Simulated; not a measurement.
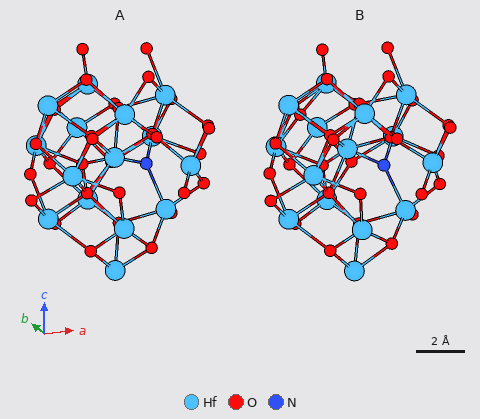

Two geometries of a defect cell of composition Hf₃₂O₆₂N (cell charge +2), drawn at one scale. One is the start of a relaxation, the other its converged end. The picture is a ball-and-stick view of the atoms within 5.0 Å of the atom that moves most (axes of the cell of the calculation (origin shifted)), seen slightly off an axis.

Computed with DFT, PBEsol, PAW, plane waves. Set-up: plane-wave cutoff 420 eV; k-point mesh 1 × 1 × 1; mesh shifted by (0.25, 0.25, 0.25); collinear spin; atoms relaxed in a fixed cell; force threshold 0.03 eV/Å; at most 80 steps.

Q: Which one is relaxed?

A: Structure B is the relaxed one. Over 5 geometry steps the energy falls by 3.540 eV per cell of the calculation. The largest force component goes from 3.1 to 0.027 eV/Å. The atom that moves furthest is a Hf atom (0.47 Å along [−2 2 3]). Largest moves by element: Hf 0.47 Å, O 0.33 Å, N 0.25 Å. The cell doesn't change. Some distances before and after: Hf–O 3.284 → 2.499 Å, Hf–Hf 3.376 → 3.867 Å, Hf–Hf 3.450 → 3.903 Å, Hf–Hf 3.704 → 3.366 Å. New bonds form, among them: Hf–O (3.28 → 2.50 Å). Bond angles that change, for instance: Hf–O–Hf 107.5° → 130.7°, Hf–N–Hf 105.4° → 128.1°, O–Hf–N 128.3° → 105.9°. The run took 11 s on 1 × NVIDIA GB200 with 8 threads of Arm Neoverse-V2, peak memory 2.2 GiB.

Limits of the set-up: the cell is charged, on a uniform background, and energies carry no finite-size correction.
